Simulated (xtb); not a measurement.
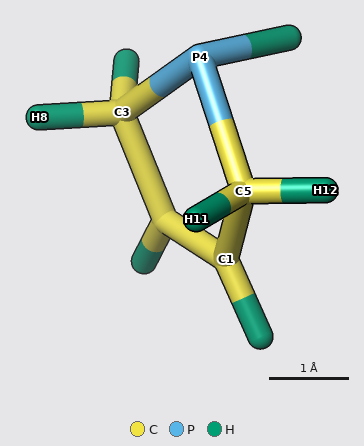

**Figure 1.** The structure (stick view, seen at a tilt; atoms are numbered from 1 in the order of the input).

# C₄H₇P: frequency calculation (part 1 of 2)

The run: frequency calculation of C₄H₇P, SMILES C1=CCPC1. Method and program: GFN2-xTB (xtb 6.7.1 later snapshot).

The geometry was optimised with GFN2-xTB.

Input file (mol.xyz)
```
12
start
C     -0.88272700     0.78470100     0.00428900
C     -0.17031800     0.46860300     1.07064500
C      0.78493700    -0.67599000     0.91919900
P      0.94517400    -0.97112800    -0.91927000
C     -0.64682400    -0.04071600    -1.22393100
H     -1.62731000     1.56475500    -0.01948700
H     -0.25957700     0.95789400     2.02777800
H      0.38270200    -1.57432500     1.40182100
H      1.76248100    -0.47881800     1.36419400
H      1.75339400     0.16041400    -1.12379100
H     -1.46720700    -0.75353400    -1.36718900
H     -0.57470600     0.55814300    -2.13424800
```

File input.inp
```
$hess
   step=0.1
$end
```

Hardware: 1 thread of Arm Neoverse V2, 24 GiB of memory available, shared host.

Command:
```bash
xtb --chrg 0 --hess -I input.inp -- mol.xyz > xtb.out 2> xtb.err
```

Log
```
* xtb version 6.7.1
   ID    Z sym.   atoms
    1    6 C      1-3, 5
    2   15 P      4
    3    1 H      6-12

           -------------------------------------------------
          |                Calculation Setup                |
           -------------------------------------------------

          program call               : xtb --chrg 0 --hess -I input.inp -- mol.xyz
          coordinate file            : mol.xyz
          omp threads                :                     1

           -------------------------------------------------
          |                 G F N 2 - x T B                 |
           -------------------------------------------------

      * Hamiltonian:
        H0-scaling (s, p, d)           1.850000    2.230000    2.230000
        zeta-weighting                 0.500000
      * Dispersion:
        s8                             2.700000
        a1                             0.520000
        a2                             5.000000
        s9                             5.000000
      * Repulsion:
        kExp                           1.500000    1.000000
        rExp                           1.000000
      * Coulomb:
        alpha                          2.000000
        third order                    shell-resolved
        anisotropic                    true
        a3                             3.000000
        a5                             4.000000
        cn-shift                       1.200000
        cn-exp                         4.000000
        max-rad                        5.000000

          ...................................................
          :                      SETUP                      :
          :.................................................:
          :  # basis functions                  33          :
          :  # atomic orbitals                  32          :
          :  # shells                           18          :
          :  # electrons                        28          :
          :  max. iterations                   250          :
          :  Hamiltonian                  GFN2-xTB          :
          :  restarted?                      false          :
          :  GBSA solvation                  false          :
          :  PC potential                    false          :
          :  electronic temp.          300.0000000     K    :
          :  accuracy                    1.0000000          :
          :  -> integral cutoff          0.2500000E+02      :
          :  -> integral neglect         0.1000000E-07      :
          :  -> SCF convergence          0.1000000E-05 Eh   :
          :  -> wf. convergence          0.1000000E-03 e    :
          :  Broyden damping             0.4000000          :
          :  net charge                          0          :
          :  unpaired electrons                  0          :
          ...................................................

 iter      E             dE          RMSdq      gap      omega  full diag
   1    -14.8050903 -0.148051E+02  0.379E+00    4.73       0.0  T
   2    -14.8296124 -0.245220E-01  0.264E+00    4.86       1.0  T
   3    -14.8302595 -0.647156E-03  0.110E+00    4.74       1.0  T
   4    -14.8304633 -0.203802E-03  0.149E-01    4.79       1.0  T
   5    -14.8304893 -0.259537E-04  0.664E-02    4.77       1.0  T
   6    -14.8304942 -0.496402E-05  0.176E-02    4.77       1.6  T
   7    -14.8304943 -0.282080E-07  0.641E-03    4.77       4.5  T
   8    -14.8304943 -0.703054E-08  0.216E-03    4.77      13.3  T
   9    -14.8304943 -0.600036E-08  0.135E-03    4.77      21.4  T
  10    -14.8304943 -0.110937E-07  0.273E-04    4.77     105.8  T
  11    -14.8304943 -0.422382E-10  0.536E-05    4.77     538.6  T

   *** convergence criteria satisfied after 11 iterations ***

         #    Occupation            Energy/Eh            Energy/eV
      -------------------------------------------------------------
         1        2.0000           -0.6628724             -18.0377
       ...           ...                  ...                  ...
         8        2.0000           -0.4841102             -13.1733
         9        2.0000           -0.4648727             -12.6498
        10        2.0000           -0.4496114             -12.2345
        11        2.0000           -0.4390667             -11.9476
        12        2.0000           -0.4299040             -11.6983
        13        2.0000           -0.3942987             -10.7294
        14        2.0000           -0.3857170             -10.4959 (HOMO)
        15                         -0.2104129              -5.7256 (LUMO)
        16                         -0.1794354              -4.8827
        17                         -0.1737701              -4.7285
        18                          0.0250502               0.6817
        19                          0.0408113               1.1105
       ...                                ...                  ...
        32                          0.8672226              23.5983
      -------------------------------------------------------------
                  HL-Gap            0.1753041 Eh            4.7703 eV
             Fermi-level           -0.2980650 Eh           -8.1108 eV

 SCC (total)                   0 d,  0 h,  0 min,  0.004 sec
 SCC setup                      ...        0 min,  0.000 sec (  1.437%)
 Dispersion                     ...        0 min,  0.000 sec (  1.108%)
 classical contributions        ...        0 min,  0.000 sec (  0.164%)
 integral evaluation            ...        0 min,  0.001 sec ( 13.562%)
 iterations                     ...        0 min,  0.002 sec ( 54.011%)
 molecular gradient             ...        0 min,  0.001 sec ( 27.519%)
 printout                       ...        0 min,  0.000 sec (  1.973%)

         :::::::::::::::::::::::::::::::::::::::::::::::::::::
         ::                     SUMMARY                     ::
         :::::::::::::::::::::::::::::::::::::::::::::::::::::
         :: total energy             -14.617946628888 Eh    ::
         :: gradient norm              0.000106538103 Eh/a0 ::
         :: HOMO-LUMO gap              4.770267225911 eV    ::
         ::.................................................::
         :: SCC energy               -14.830487222273 Eh    ::
         :: -> isotropic ES            0.001929507486 Eh    ::
         :: -> anisotropic ES          0.001745501456 Eh    ::
         :: -> anisotropic XC          0.010130876557 Eh    ::
         :: -> dispersion             -0.007984218438 Eh    ::
         :: repulsion energy           0.212540593385 Eh    ::
         :: add. restraining           0.000000000000 Eh    ::
         :: total charge               0.000000000000 e     ::
         :::::::::::::::::::::::::::::::::::::::::::::::::::::

           -------------------------------------------------
          |                Numerical Hessian                |
           -------------------------------------------------
step length          :   0.10000
SCC accuracy         :   0.30000
Hessian scale factor :   1.00000
frozen atoms in %    :   0.00000    0
RMS gradient         :   0.00011
estimated CPU  time      0.00 min

writing file <hessian>, containing the non-mass-weighted Hessian matrix in atomic units (Eₕ/Bohr²).

 projected vibrational frequencies (cm⁻¹)
eigval :       -0.00    -0.00     0.00     0.00     0.00     0.00
eigval :      142.92   352.27   448.36   643.91   664.36   722.18
eigval :      725.48   753.57   798.47   863.84   929.25   947.04
eigval :      989.35   996.71  1081.42  1087.60  1121.26  1204.15
eigval :     1211.50  1285.32  1433.77  1436.80  1705.10  2230.70
eigval :     2918.83  2920.41  2974.60  2979.07  3090.27  3107.61
           -------------------------------------------------
          |                Property Printout                |
           -------------------------------------------------

    * Orbital Energies and Occupations

         #    Occupation            Energy/Eh            Energy/eV
      -------------------------------------------------------------
         1        2.0000           -0.6628725             -18.0377
         2        2.0000           -0.6234591             -16.9652
         3        2.0000           -0.6042316             -16.4420
         4        2.0000           -0.5715477             -15.5526
         5        2.0000           -0.5407201             -14.7137
         6        2.0000           -0.5220600             -14.2060
         7        2.0000           -0.5064183             -13.7803
         8        2.0000           -0.4841099             -13.1733
         9        2.0000           -0.4648723             -12.6498
        10        2.0000           -0.4496110             -12.2345
        11        2.0000           -0.4390668             -11.9476
        12        2.0000           -0.4299038             -11.6983
        13        2.0000           -0.3942984             -10.7294
        14        2.0000           -0.3857172             -10.4959 (HOMO)
        15                         -0.2104127              -5.7256 (LUMO)
        16                         -0.1794357              -4.8827
        17                         -0.1737701              -4.7285
        18                          0.0250501               0.6816
        19                          0.0408112               1.1105
        20                          0.0550725               1.4986
        21                          0.0961948               2.6176
        22                          0.1197269               3.2579
        23                          0.1415147               3.8508
        24                          0.1844382               5.0188
        25                          0.2013008               5.4777
       ...                                ...                  ...
        32                          0.8672224              23.5983
      -------------------------------------------------------------
                  HL-Gap            0.1753046 Eh            4.7703 eV
             Fermi-level           -0.2980649 Eh           -8.1108 eV

     #   Z          covCN         q      C6AA      α(0)
     1   6          3.049    -0.038    28.892     8.815
     2   6          3.049    -0.038    28.892     8.815
     3   6          3.766    -0.054    21.581     6.621
     4  15          3.125    -0.092   164.374    23.031
     5   6          3.766    -0.054    21.581     6.621
     6   1          0.926     0.030     2.586     2.515
     7   1          0.926     0.030     2.586     2.515
     8   1          0.924     0.045     2.389     2.417
     9   1          0.925     0.047     2.355     2.400
    10   1          0.976     0.032     2.554     2.497
    11   1          0.924     0.045     2.389     2.417
    12   1          0.925     0.047     2.355     2.400

 Mol. C6AA /au·bohr⁶  :       1908.599437
 Mol. C8AA /au·bohr⁸  :      57808.780204
 Mol. α(0) /au        :         71.065172

Wiberg/Mayer (AO) data.
largest (>0.10) Wiberg bond orders for each atom

 ---------------------------------------------------------------------------
     #   Z sym  total        # sym  WBO       # sym  WBO       # sym  WBO
```

Timing: the xtb run behind this (12 atoms in its input) needed 0.25 s on one thread of Arm Neoverse V2. The machine was shared, so the time is rough.
